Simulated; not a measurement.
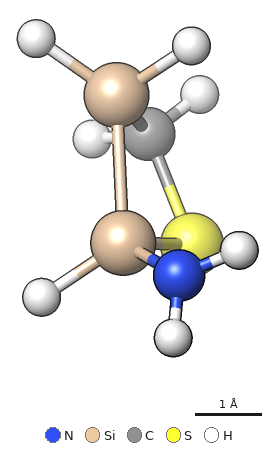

CH$_{7}$NSSi$_{2}$, before the relaxation. A ball-and-stick model, seen from a free direction.

The start comes from PBE-D4/def2-SVP.

These are results of RKS PBE0-D4/def2-TZVP, not measurements.

Input file:
```yaml
crystal:
  periodic: [false, false, false]
  atoms:
    - {symbol: N, position_ang: [-0.248362, 0.955388, 2.258112]}
    - {symbol: Si, position_ang: [-0.303315, -0.268098, 1.032068]}
    - {symbol: Si, position_ang: [-0.655086, 0.330284, -1.204968]}
    - {symbol: C, position_ang: [0.835170, -0.828597, -1.565613]}
    - {symbol: S, position_ang: [1.597314, -0.955886, 0.131074]}
    - {symbol: H, position_ang: [-0.264588, 0.694169, 3.246867]}
    - {symbol: H, position_ang: [0.286809, 1.813565, 2.106626]}
    - {symbol: H, position_ang: [-1.107832, -1.378871, 1.654506]}
    - {symbol: H, position_ang: [-0.251740, 1.765242, -1.440573]}
    - {symbol: H, position_ang: [-1.921191, 0.068225, -1.986473]}
    - {symbol: H, position_ang: [0.528339, -1.833060, -1.921711]}
    - {symbol: H, position_ang: [1.581381, -0.417462, -2.275814]}
basis:
  gaussian: {orbitals: def2-TZVP}
hamiltonian: {xc: pbe0, dispersion: d4}
relax: {f_tol: 0.005, max_steps: 150}
```

Launched with:
```bash
dft run in.yaml --threads 4 --pin off --events-out ev --progress --plain --max-ram 10444MiB
```

Question: Predict the outcome.

Answer: H6 moves most after the best rigid fit: 0.099 Å. By element the largest moves are H 0.099 Å, N 0.069 Å, S 0.056 Å, Si 0.030 Å, C 0.021 Å. Near-neighbour distances that change, for instance: Si2–S5 2.213 → 2.171 Å, N1–Si2 1.733 → 1.704 Å, C4–S5 1.864 → 1.837 Å, Si3–C4 1.922 → 1.900 Å. Bond angles that change, for instance: N1–Si2–Si3 120.0° → 122.2°. Over 6 accepted moves (7 points after the start) the energy falls by 0.070 eV. The largest force component goes from 0.67 to 0.0027 eV/Å. The line search rejected the trial step at point 5 of the run, counted from 0.

Final geometry:

```xyz
12

N    -0.1866    0.9251    2.2516
Si   -0.2909   -0.2447    1.0174
Si   -0.6540    0.3270   -1.2055
C     0.8194   -0.8203   -1.5541
S     1.5716   -0.9078    0.1195
H    -0.3582    0.6919    3.2145
H     0.3395    1.7761    2.1464
H    -1.0769   -1.3522    1.6262
H    -0.2595    1.7406   -1.4658
H    -1.9018    0.0487   -1.9752
H     0.5233   -1.8171   -1.8826
H     1.5510   -0.4222   -2.2584
```

After the run, drawn alike:

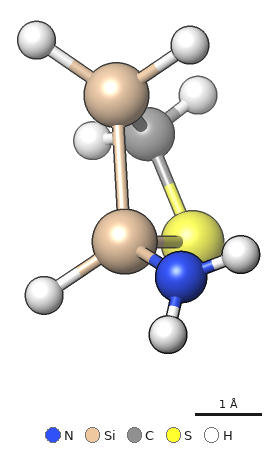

Cost: the PBE0-D4/def2-TZVP relaxation behind this (12 atoms in its input) took 32 s of wall time on 4 threads of Arm Neoverse V2. The host was shared, and the program was a development build.
